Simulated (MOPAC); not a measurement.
**Frequency calculation of SnCl2F2 (part 1 of 2)**

SnCl2F2, computed with PM6-D3, closed shell, dispersion D3 (MOPAC 23.2.5).

The geometry was optimised with PM6-D3.

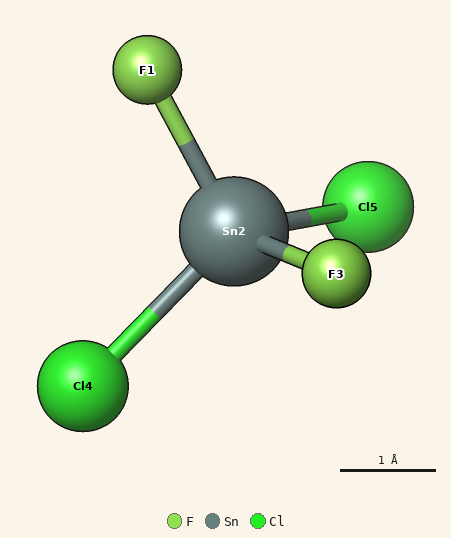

**Figure 1.** The input geometry (ball-and-stick view, seen at a tilt; atoms are numbered from 1 in the order of the input). Sticks mark near contacts.

The input (cl2f2sn.mop)
```
FORCE THERMO PM6-D3 THREADS=1 AUX(PRECISION=6)
job Cl2F2Sn

F     -0.184796 +1    -0.290357 +1     1.939876 +1
Sn     0.037124 +1    -0.037583 +1     0.014596 +1
F      1.559452 +1    -1.094598 +1    -0.605804 +1
Cl    -1.844779 +1    -0.822250 +1    -1.029449 +1
Cl     0.504502 +1     2.173065 +1    -0.362334 +1
```

Run as:
```bash
mopac cl2f2sn.mop
```

Output
```
MOPAC v23.2.5
PM6-D3 CALCULATION RESULTS

 *  PM6-D3     - CORRECT DISPERSION USING D3 METHOD
 *  FORCE      - FORCE CALCULATION SPECIFIED
 *  THREADS=1  - MULTI-THREADING NOT USED
 *  AUX        - OUTPUT AUXILIARY INFORMATION
 *  THERMO     - THERMODYNAMIC QUANTITIES TO BE CALCULATED
FORCE THERMO PM6-D3 THREADS=1 AUX(PRECISION=6)
 job Cl2F2Sn

   ATOM   CHEMICAL          X               Y               Z
  NUMBER   SYMBOL      (ANGSTROMS)     (ANGSTROMS)     (ANGSTROMS)

     1       F         -0.18479600  *  -0.29035700  *   1.93987600  *
     2      Sn          0.03712400  *  -0.03758300  *   0.01459600  *
     3       F          1.55945200  *  -1.09459800  *  -0.60580400  *
     4      Cl         -1.84477900  *  -0.82225000  *  -1.02944900  *
     5      Cl          0.50450200  *   2.17306500  *  -0.36233400  *

          CARTESIAN COORDINATES

    NO.       ATOM           X           Y           Z

     1         F         -0.1848     -0.2904      1.9399
     2        Sn          0.0371     -0.0376      0.0146
     3         F          1.5595     -1.0946     -0.6058
     4        Cl         -1.8448     -0.8223     -1.0294
     5        Cl          0.5045      2.1731     -0.3623

           Empirical Formula: F2 Sn Cl2  =     5 atoms

      MOLECULAR POINT GROUP   :   C2v

      RHF CALCULATION, NO. OF DOUBLY OCCUPIED LEVELS = 16

          HEAT OF FORMATION =    -179.979729 KCALS/MOLE

          CARTESIAN COORDINATE DERIVATIVES

   NUMBER  ATOM         X            Y            Z

     1       F     -0.011031     0.001365    -0.016105
     2      Sn      0.016353    -0.014027     0.022449
     3       F      0.000775    -0.018497     0.005080
     4      Cl      0.003846     0.020973     0.000249
     5      Cl     -0.009944     0.010185    -0.011673

 DIPOLE           X         Y         Z       TOTAL
 POINT-CHG.     0.617    -0.874     0.002     1.070
 HYBRID        -0.047     0.066     0.000     0.081
 SUM            0.570    -0.808     0.002     0.989

          GRADIENT NORM =   0.05013

          TIME FOR SCF CALCULATION =    0.01

          TIME FOR DERIVATIVES     =    0.00

          MOLECULAR WEIGHT =  227.59

          ROTATIONAL CONSTANTS IN CM(-1)

          A =    0.06913724   B =    0.04664945   C =    0.04091766

           PRINCIPAL MOMENTS OF INERTIA IN UNITS OF 10**(-40)*GRAM-CM**2

          A =      404.8867   B =      600.0661   C =      684.1240

          ORIENTATION OF MOLECULE IN FORCE CALCULATION

    NO.       ATOM         X         Y         Z

     1          F      -2.0671    0.1587    0.0001
     2         Sn      -0.1126    0.1587    0.0001
     3          F       0.5346    2.0027    0.0001
     4         Cl       0.6007   -0.8443    1.9321
     5         Cl       0.5976   -0.8451   -1.9326

    FIRST DERIVATIVES WILL BE USED IN THE CALCULATION OF SECOND DERIVATIVES

          ESTIMATED TIME TO COMPLETE CALCULATION =        0.47 SECONDS

    FOR POINT-GROUP C2v  THERE ARE   4 UNIQUE SYMMETRY FUNCTIONS.

 STEP:   1 TIME =     0.01 SECS, INTEGRAL =      0.01 TIME LEFT: 172799.97
 STEP:   2 TIME =     0.01 SECS, INTEGRAL =      0.02 TIME LEFT: 172799.96
 STEP:   3 TIME =     0.01 SECS, INTEGRAL =      0.03 TIME LEFT: 172799.95
 STEP:   4 TIME =     0.01 SECS, INTEGRAL =      0.04 TIME LEFT: 172799.94
 STEP:   5 TIME =     0.01 SECS, INTEGRAL =      0.05 TIME LEFT: 172799.93
 STEP:   6 TIME =     0.01 SECS, INTEGRAL =      0.07 TIME LEFT: 172799.92
 STEP:   7                       INTEGRAL =      0.07 TIME LEFT: 172799.92
 STEP:   8                       INTEGRAL =      0.07 TIME LEFT: 172799.92
 STEP:   9                       INTEGRAL =      0.07 TIME LEFT: 172799.92
 STEP:  10 TIME =     0.01 SECS, INTEGRAL =      0.07 TIME LEFT: 172799.91
 STEP:  11 TIME =     0.01 SECS, INTEGRAL =      0.09 TIME LEFT: 172799.90
 STEP:  12 TIME =     0.01 SECS, INTEGRAL =      0.09 TIME LEFT: 172799.89
 STEP:  13                       INTEGRAL =      0.09 TIME LEFT: 172799.89
 STEP:  14                       INTEGRAL =      0.09 TIME LEFT: 172799.89
 STEP:  15                       INTEGRAL =      0.09 TIME LEFT: 172799.89

(To convert to Hartree/Bohr^2, multiply by (10^(-21) x N x a0^2)/(4.184 x 627.51) =  0.0642)

           FORCE MATRIX IN MILLIDYNES/ANGSTROM

                  F  1      Sn  2       F  3      Cl  4      Cl  5
 ------------------------------------------------------------------
     F    1   3.708091
    Sn    2   3.638992   7.272582
     F    3   0.085875   3.639595   3.708091
    Cl    4   0.063829   2.069548   0.063587   2.193711
    Cl    5   0.063342   2.069766   0.063372   0.115492   2.193711

          HEAT OF FORMATION =    -179.979729 KCALS/MOLE

          ZERO POINT ENERGY       3.604 KCAL/MOL

           NORMAL COORDINATE ANALYSIS (Total motion = 1 Angstrom)

   Root No.       1         2         3         4         5         6         7         8

                 1 A1      1 A2      1 B1      1 B2      2 A1      3 A1      2 B2      4 A1

                  84.1      86.1     107.6     131.1     141.3     351.5     380.0     607.8

           1    0.0420   -0.0004    0.1050    0.0004    0.0573    0.0801   -0.0000    0.4448
           2   -0.1847   -0.0002   -0.2230    0.0001    0.3532    0.0101   -0.0001    0.0002
           3   -0.0000   -0.3466    0.0000    0.3322   -0.0002    0.0000   -0.0105   -0.0004
           4    0.0419    0.0000    0.1038   -0.0001    0.0580    0.0587    0.0002   -0.0498
           5   -0.0590   -0.0000    0.0737   -0.0000   -0.0817   -0.0827    0.0001    0.0702
           6   -0.0000    0.0000   -0.0001   -0.0919   -0.0000   -0.0000    0.2004    0.0000
           7    0.1603    0.0004   -0.1759    0.0003   -0.3524   -0.0362   -0.0001   -0.1472
           8   -0.1005    0.0001    0.1726    0.0001    0.0624   -0.0723    0.0000   -0.4197
           9   -0.0001    0.3467    0.0002    0.3321    0.0003   -0.0000   -0.0106    0.0002
          10   -0.1242    0.1250   -0.1548   -0.0691   -0.0179   -0.1103   -0.1200    0.0038
          11    0.1752    0.0887   -0.1100    0.0975    0.0255    0.1551    0.1685   -0.0050
          12    0.1710   -0.0002    0.0002   -0.0242    0.0867   -0.3155   -0.3298    0.0104
          13   -0.1245   -0.1250   -0.1549    0.0691   -0.0182   -0.1098    0.1193    0.0036
          14    0.1752   -0.0887   -0.1099   -0.0975    0.0253    0.1552   -0.1687   -0.0051
          15   -0.1709    0.0001    0.0002   -0.0243   -0.0866    0.3156   -0.3299   -0.0104

   Root No.       9

                 2 B1

                 631.0

           1    0.4417
           2    0.0008
           3   -0.0004
           4   -0.0944
           5   -0.0670
           6    0.0001
           7    0.1465
           8    0.4167
           9   -0.0003
          10    0.0004
          11    0.0002
          12   -0.0000
          13    0.0003
          14    0.0003
          15   -0.0000

           MASS-WEIGHTED COORDINATE ANALYSIS (NORMAL COORDINATES)

   Root No.       1         2         3         4         5         6         7         8

                 1 A1      1 A2      1 B1      1 B2      2 A1      3 A1      2 B2      4 A1

                  84.1      86.1     107.6     131.1     141.3     351.5     380.0     607.8

           1    0.0677   -0.0007    0.1756    0.0007    0.0968    0.1048   -0.0000    0.6686
           2   -0.2974   -0.0003   -0.3730    0.0001    0.5966    0.0133   -0.0001    0.0002
           3   -0.0000   -0.6052    0.0000    0.5793   -0.0003    0.0000   -0.0116   -0.0006
           4    0.1685    0.0000    0.4342   -0.0005    0.2449    0.1921    0.0006   -0.1873
           5   -0.2375   -0.0000    0.3082   -0.0002   -0.3450   -0.2706    0.0002    0.2637
           6   -0.0001    0.0000   -0.0006   -0.4004   -0.0002   -0.0001    0.5543    0.0001
           7    0.2582    0.0007   -0.2942    0.0006   -0.5952   -0.0473   -0.0001   -0.2213
           8   -0.1619    0.0002    0.2888    0.0003    0.1054   -0.0945    0.0000   -0.6310
           9   -0.0002    0.6053    0.0003    0.5791    0.0005   -0.0000   -0.0117    0.0004
          10   -0.2732    0.2982   -0.3537   -0.1647   -0.0413   -0.1972   -0.1813    0.0079
          11    0.3854    0.2115   -0.2513    0.2323    0.0589    0.2772    0.2547   -0.0102
          12    0.3762   -0.0005    0.0004   -0.0576    0.2000   -0.5640   -0.4985    0.0214
          13   -0.2738   -0.2982   -0.3539    0.1647   -0.0420   -0.1963    0.1803    0.0073
          14    0.3853   -0.2115   -0.2510   -0.2322    0.0585    0.2774   -0.2550   -0.0105
          15   -0.3759    0.0003    0.0004   -0.0578   -0.1999    0.5642   -0.4987   -0.0214

   Root No.       9

                 2 B1

                 631.0

           1    0.6417
           2    0.0012
           3   -0.0006
           4   -0.3426
           5   -0.2432
           6    0.0005
           7    0.2128
           8    0.6054
           9   -0.0004
          10    0.0008
          11    0.0004
          12   -0.0001
          13    0.0005
          14    0.0006
          15   -0.0001

          DESCRIPTION OF VIBRATIONS

 VIBRATION          1    1A1         ATOM PAIR     ENERGY CONTRIBUTION    RADIAL
 FREQUENCY            84.10         Sn2 -- Cl5         +32.9% ( 94.7%)      1.2%
 TRANSITION DIPOLE   0.8012         Sn2 -- Cl4         +32.9% ( 94.7%)      1.2%
 TRAVEL (Ang.)       0.2749         F 1 -- Sn2         +17.1% ( 68.4%)     73.9%
 REDUCED MASS       10.6108         Sn2 -- F 3         +17.1% ( 68.4%)     74.2%
 EFFECTIVE MASS     63.8762
 FORCE CONSTANT      0.0442

 VIBRATION          2    1A2         ATOM PAIR     ENERGY CONTRIBUTION    RADIAL
 FREQUENCY            86.15         Sn2 -- F 3         +44.1% ( 64.9%)      0.0%
 TRANSITION DIPOLE   0.0001         F 1 -- Sn2         +44.1% ( 64.9%)      0.0%
 TRAVEL (Ang.)       0.3506         Sn2 -- Cl4          +5.9% ( 23.7%)      0.0%
 REDUCED MASS        6.3661         Sn2 -- Cl5          +5.9% ( 23.7%)      0.0%
 EFFECTIVE MASS     22.8448
 FORCE CONSTANT      0.0278

 VIBRATION          3    1B1         ATOM PAIR     ENERGY CONTRIBUTION    RADIAL
 FREQUENCY           107.57         Sn2 -- Cl5         +31.5% (140.2%)      0.0%
 TRANSITION DIPOLE   2.6154         Sn2 -- Cl4         +31.5% (140.2%)      0.0%
 TRAVEL (Ang.)       0.2183         Sn2 -- F 3         +18.5% (107.6%)     12.7%
 REDUCED MASS       13.1533         F 1 -- Sn2         +18.5% (107.6%)     12.6%
 EFFECTIVE MASS    120.0221
 FORCE CONSTANT      0.0897

 VIBRATION          4    1B2         ATOM PAIR     ENERGY CONTRIBUTION    RADIAL
 FREQUENCY           131.13         F 1 -- Sn2         +36.4% ( 86.0%)      0.0%
 TRANSITION DIPOLE   2.8361         Sn2 -- F 3         +36.4% ( 85.9%)      0.0%
 TRAVEL (Ang.)       0.2562         Sn2 -- Cl4         +13.6% ( 52.6%)      9.4%
 REDUCED MASS        7.8311         Sn2 -- Cl5         +13.6% ( 52.6%)      9.3%
 EFFECTIVE MASS     41.9084
 FORCE CONSTANT      0.0793

 VIBRATION          5    2A1         ATOM PAIR     ENERGY CONTRIBUTION    RADIAL
 FREQUENCY           141.28         Sn2 -- F 3         +29.3% ( 80.7%)      2.4%
 TRANSITION DIPOLE   2.5045         F 1 -- Sn2         +29.3% ( 80.7%)      2.4%
 TRAVEL (Ang.)       0.2300         Sn2 -- Cl4         +20.7% ( 67.8%)      3.3%
 REDUCED MASS        9.0193         Sn2 -- Cl5         +20.7% ( 67.8%)      3.3%
 EFFECTIVE MASS     49.6015
 FORCE CONSTANT      0.1061

 VIBRATION          6    3A1         ATOM PAIR     ENERGY CONTRIBUTION    RADIAL
 FREQUENCY           351.55         Sn2 -- Cl4         +46.6% ( 72.1%)     91.0%
 TRANSITION DIPOLE   2.6736         Sn2 -- Cl5         +46.6% ( 72.1%)     91.0%
 TRAVEL (Ang.)       0.1139         F 1 -- Sn2          +3.4% ( 19.5%)      8.6%
 REDUCED MASS       14.7856         Sn2 -- F 3          +3.4% ( 19.5%)      8.5%
 EFFECTIVE MASS     43.5424
 FORCE CONSTANT      1.0766

 VIBRATION          7    2B2         ATOM PAIR     ENERGY CONTRIBUTION    RADIAL
 FREQUENCY           380.05         Sn2 -- Cl5         +42.4% ( 74.7%)     92.4%
 TRANSITION DIPOLE   5.5713         Sn2 -- Cl4         +42.4% ( 74.7%)     92.4%
 TRAVEL (Ang.)       0.0949         Sn2 -- F 3          +7.6% ( 31.7%)      0.0%
 REDUCED MASS       19.7064         F 1 -- Sn2          +7.6% ( 31.7%)      0.0%
 EFFECTIVE MASS     55.9664
 FORCE CONSTANT      1.6770

 VIBRATION          8    4A1         ATOM PAIR     ENERGY CONTRIBUTION    RADIAL
 FREQUENCY           607.83         Sn2 -- F 3         +48.3% ( 71.0%)     91.3%
 TRANSITION DIPOLE   2.5975         F 1 -- Sn2         +48.3% ( 71.0%)     91.3%
 TRAVEL (Ang.)       0.1117         Sn2 -- Cl4          +1.7% ( 13.2%)     34.7%
 REDUCED MASS        8.8932         Sn2 -- Cl5          +1.7% ( 13.2%)     34.8%
 EFFECTIVE MASS     25.6839
 FORCE CONSTANT      1.9359
```

The MOPAC run behind this (5 atoms in its input) needed 0.14 s of wall time on one thread of Arm Neoverse N1. The host was shared with other jobs.
